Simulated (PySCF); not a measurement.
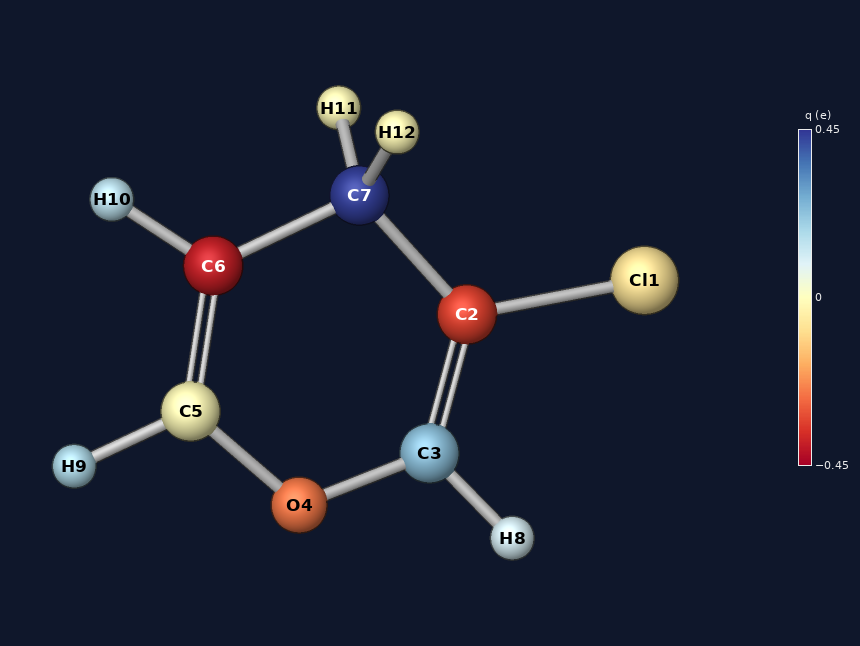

Atoms are coloured by their ESP-fitted charges. Geometry: a distorted geometry made from a computed GFN2-xTB structure, not a minimum. Method: PBE0/pcSseg-1, gas phase (PySCF 2.14.0).

Q: Which atom carries the highest charge (most positive or least negative)?

A: C7 (0.44 e).

Q: And the lowest?

A: C6 (−0.39 e).

List the ESP-fitted charges.

| atom | value (e) |
| --- | --- |
| Cl1 | −0.07 |
| C2 | −0.33 |
| C3 | 0.23 |
| O4 | −0.25 |
| C5 | −0.01 |
| C6 | −0.39 |
| C7 | 0.44 |
| H8 | 0.10 |
| H9 | 0.17 |
| H10 | 0.15 |
| H11 | −0.01 |
| H12 | −0.02 |

The PBE0/pcSseg-1 NMR shielding run behind this (12 atoms in its input) took 16 s of wall time on one thread of Arm Neoverse V1, with a peak memory of 0.71 GiB. The host was shared with other jobs.
